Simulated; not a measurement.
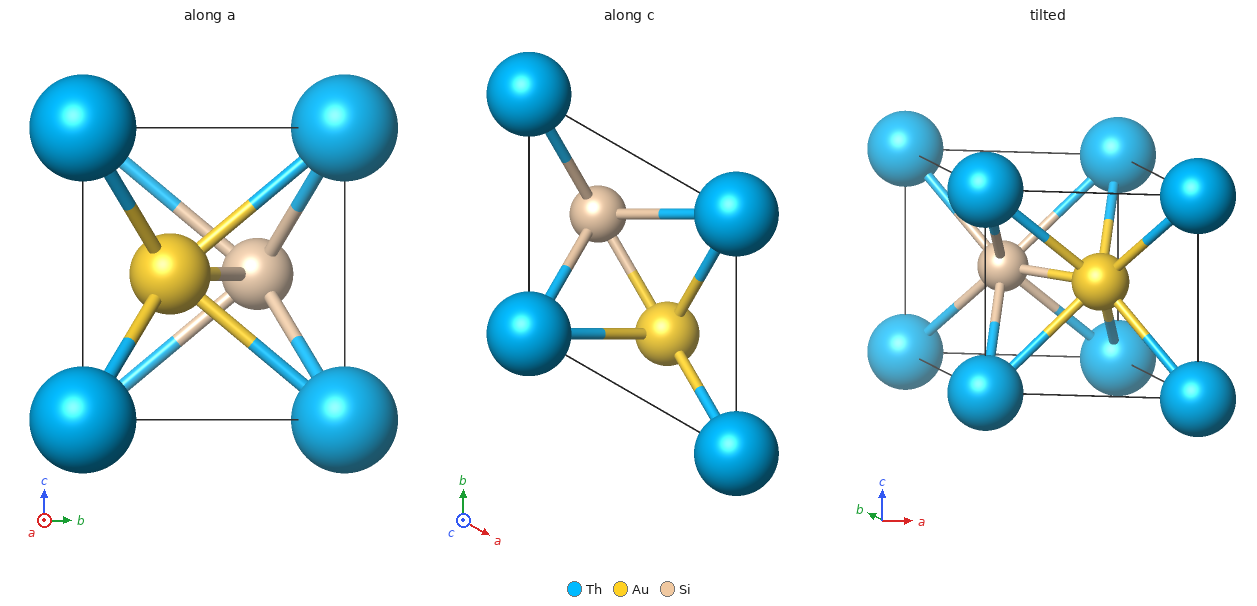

Ball-and-stick drawing of the structure, looking along the a axis, along the c axis and slightly off an axis. Lines trace the edges of the conventional unit cell.

Cell parameters: a = 4.27 Å, b = 4.27 Å, c = 4.12 Å, α = 90.00°, β = 90.00°, γ = 120.00°.

Question: What is the chemical formula?

Answer: ThSiAu. The cell holds 1 Th, 1 Si, 1 Au, counting shared atoms by their share.

Question: Which space group does it belong to?

Answer: P-6m2 (No. 187), with Th on 1a, Au on 1f and Si on 1d.

Question: What is the topology of the bonding, in broad terms?

Answer: The bonds build a three-dimensional framework.

The structure comes from a structure type known for this compound. The geometry comes from a coarse first relaxation with DFT PBEsol, scalar-relativistic, plane waves, PAW.

A run of the PBEsol fixed-volume relaxation behind this (3 atoms in its input) took 3.2 s of wall time on 4 threads of Arm Neoverse V2. The host was shared, so the time is rough. The program was a development build.
